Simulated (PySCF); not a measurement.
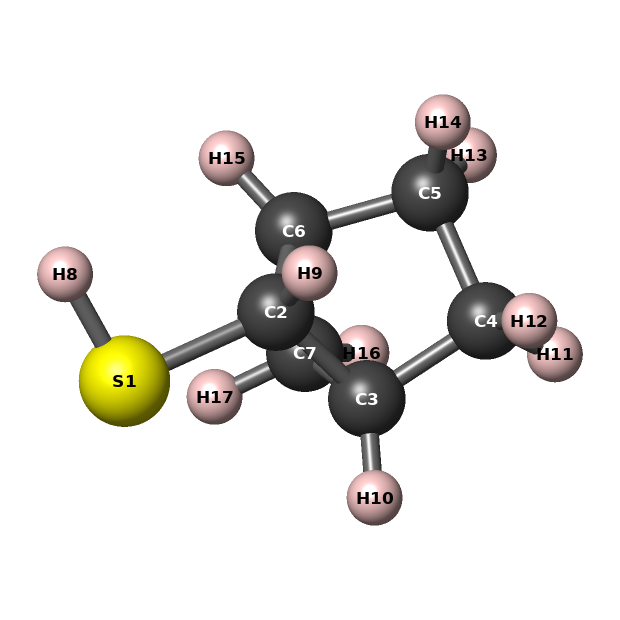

Every bond is drawn as one stick. The computed structure is the end point of a PBE0-D3(BJ)/def2-SVP optimisation. No frequency run is at hand to confirm it as a minimum. Method: PBE0/pcSseg-1 in dichloromethane (IEF-PCM) (PySCF 2.14.0).

List the Mayer bond orders of S1–C2, C2–C3, C2–C6, C3–C4, C3–C7, C4–C5, C5–C6, C6–C7 (bonds between heavy atoms, one of each equivalent set).

```tsv
bond	Mayer order	length (Å)
S1–C2	1.04	1.812
C2–C3	0.90	1.551
C2–C6	0.88	1.551
C3–C4	1.02	1.532
C3–C7	0.93	1.546
C4–C5	0.99	1.556
C5–C6	1.01	1.533
C6–C7	0.93	1.544
```

Timing: the PBE0/pcSseg-1 NMR shielding run behind this (17 atoms in its input) took 39 s of wall time on one thread (processor not recorded).
